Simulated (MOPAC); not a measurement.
# CHBrCl2 (bromodichloromethane): PM6

What is the vertical ionisation energy of CHBrCl2 (bromodichloromethane) at PM6? 

Program for the calculation: MOPAC 23.2.5.

5 further runs of the same task are left out: 1 that didn't finish, 4 set aside as unsound or not needed.

**1. Starting point**

The species is CHBrCl2 (5 atoms), meant as a singlet with charge 0. SMILES: `ClC(Cl)Br`. Geometry: optimised at PM6.

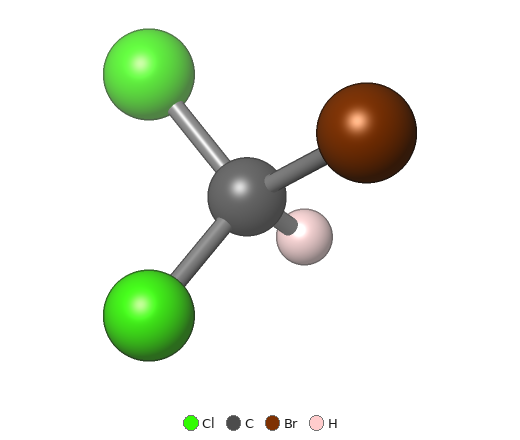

The structure, seen from a chosen angle (chlorine green, carbon dark grey, bromine brown, hydrogen pink).

**2. The harmonic vibrations at PM6**

File job.mop:

```
PM6 THERMO(200,600,200) FORCE AUX(PRECISION=6) THREADS=1
CHBrCl2

Cl    -0.527846 +1     0.115312 +1     1.647832 +1
C      0.087837 +1     0.101042 +1     0.002807 +1
Cl     1.201088 +1    -1.249497 +1    -0.145840 +1
Br    -1.370046 +1    -0.041740 +1    -1.293819 +1
H      0.625677 +1     1.058630 +1    -0.207393 +1
```

Started as:

```bash
mopac job.mop
```

job.out:

```text
MOPAC v23.2.5
PM6 CALCULATION RESULTS
[...]
           Empirical Formula: C H Cl2 Br  =     5 atoms
      MOLECULAR POINT GROUP   :   Cs
[...]
 DIPOLE           X         Y         Z       TOTAL
 POINT-CHG.     0.467    -0.642    -1.434     1.639
 HYBRID         0.010    -0.013     0.473     0.473
 SUM            0.477    -0.655    -0.961     1.257
          GRADIENT NORM =   0.00082
[...]
          ZERO POINT ENERGY      11.067 KCAL/MOL
[...]
 FREQUENCY           194.80         Cl1 -- Cl3         +19.8% (136.9%)      0.0%
[...]
 FREQUENCY           216.73         Cl1 -- Br4         +20.5% ( 85.1%)     55.2%
[...]
 FREQUENCY           801.17         C 2 -- Cl3         +27.1% ( 91.2%)     80.1%
[...]
 FREQUENCY          1081.93         C 2 -- H 5         +94.5% ( 98.8%)      0.3%
[...]
 FREQUENCY          1121.32         C 2 -- H 5         +95.9% ( 98.4%)      0.0%
[...]
 FREQUENCY          2612.57         C 2 -- H 5         +98.1% (100.0%)    100.0%
[...]
   TEMP. (K)   PARTITION FUNCTION   H.O.F.    ENTHALPY  HEAT CAPACITY ENTROPY
                                   KCAL/MOL   CAL/MOLE    CAL/K/MOL  CAL/K/MOL
 298.00  VIB.     0.3508D+01                  1160.2729     8.1909     6.3877
         ROT.     0.3261D+06                   888.2803     2.9808    28.2083
         INT.     0.1144D+07                  2048.5532    11.1717    34.5960
         TRA.     0.2027D+28                  1480.4672     4.9680    41.1873
         TOT.                       -4.251    3529.0203    16.1397    75.7833
 200.00  VIB.     0.1879D+01                   480.5777     5.6020     3.6563
         ROT.     0.1793D+06                   596.1613     2.9808    27.0197
[...]
           FORCE CONSTANT IN CARTESIAN COORDINATES (Millidynes/A)
    ATOM   CHEMICAL       X               Y               Z
   NUMBER   SYMBOL  FORCE CONSTANT  FORCE CONSTANT  FORCE CONSTANT
      1      Cl        4.098258        0.505142        0.368340
      2       C        3.996494        4.136412        4.288179
      3      Cl        0.913624        3.689776        0.368340
      4      Br        0.692000        1.011844        1.999507
      5       H        1.071414        1.388683        2.732450
[...]
 * JOB ENDED NORMALLY *
[...]
```

Run time: 0.14 s. Hardware: 1 thread of Arm Neoverse V1, shared host.

**3. The doublet cation: the energy at PM6**

File run.mop:

```
DISP UHF DOUBLET CHARGE=1 1SCF PM6 AUX(PRECISION=9) THREADS=1
job CHBrCl2

Cl    -0.527846 1     0.115312 1     1.647832 1
C      0.087837 1     0.101042 1     0.002807 1
Cl     1.201088 1    -1.249497 1    -0.145840 1
Br    -1.370046 1    -0.041740 1    -1.293819 1
H      0.625677 1     1.058630 1    -0.207393 1
```

Started as:

```bash
mopac run.mop
```

run.out:

```text
MOPAC v23.2.5
PM6 CALCULATION RESULTS
[...]
           Empirical Formula: C H Cl2 Br  =     5 atoms
      MOLECULAR POINT GROUP   :   Cs
[...]
     SCF FIELD WAS ACHIEVED
[...]
                              SUM =        244.04334 KCAL/MOL = FINAL HEAT OF FORMATION
          TOTAL ENERGY            =       -861.98913 EV
          ELECTRONIC ENERGY       =      -2209.93254 EV
          CORE-CORE REPULSION     =       1347.94341 EV
          COSMO AREA              =        121.02 SQUARE ANGSTROMS
          COSMO VOLUME            =        110.94 CUBIC ANGSTROMS
          IONIZATION POTENTIAL    =         15.830046 EV
          ALPHA SOMO LUMO (EV)    =        -15.833 -7.472
          BETA  SOMO LUMO (EV)    =        -15.830-10.169
          NO. OF ALPHA ELECTRONS  =         13
          NO. OF BETA  ELECTRONS  =         12
          MOLECULAR WEIGHT        =        163.8289         POINT GROUP:  Cs
[...]
                             CARTESIAN COORDINATES
   1   Cl       -0.527846000     0.115312000     1.647832000
   2    C        0.087837000     0.101042000     0.002807000
   3   Cl        1.201088000    -1.249497000    -0.145840000
   4   Br       -1.370046000    -0.041740000    -1.293819000
   5    H        0.625677000     1.058630000    -0.207393000
           Empirical Formula: C H Cl2 Br  =     5 atoms
      MOLECULAR POINT GROUP   :   Cs
[...]
              NET ATOMIC CHARGES AND DIPOLE CONTRIBUTIONS
  ATOM NO.   TYPE          CHARGE      No. of ELECS.   s-Pop       p-Pop       d-Pop
    1         Cl           0.113853        6.8861     1.99332     4.88494     0.00789
    2          C          -0.082247        4.0822     1.18068     2.90157
    3         Cl           0.114429        6.8856     1.99332     4.88436     0.00789
    4         Br           0.600158        6.3998     1.98312     4.40755     0.00917
    5          H           0.253807        0.7462     0.74619
 DIPOLE           X         Y         Z       TOTAL
 POINT-CHG.    -0.390     1.716    -1.688     2.439
 HYBRID        -0.435    -0.251    -0.228     0.551
 SUM           -0.824     1.465    -1.916     2.549
[...]
                    (S**2)  =    0.761495
[...]
 * JOB ENDED NORMALLY *
[...]
```

It took 0.04 s on 1 thread of Arm Neoverse V1, shared host.

**4. Results**

At PM6:

```
                                          quantity           value
                     run 2, PM6: heat of formation   -4.3 kcal/mol
            run 2, PM6: lowest harmonic wavenumber        195 cm⁻¹
           run 2, PM6: highest harmonic wavenumber       2613 cm⁻¹
                     run 2, PM6: zero-point energy     46.3 kJ/mol
                      doublet cation: total energy    -31.67752 Eh
        doublet cation: HOMO energy (over α and β)       -15.83 eV
                 doublet cation: heat of formation  244.0 kcal/mol
                              doublet cation: ⟨S²⟩           0.761
vertical ionisation energy (to the doublet cation)       10.767 eV
```

**Reading.** Removing an electron at fixed nuclei costs 10.77 eV (248 kcal/mol). All 9 modes (run 2, PM6) are real, so the shape is a minimum at this level.
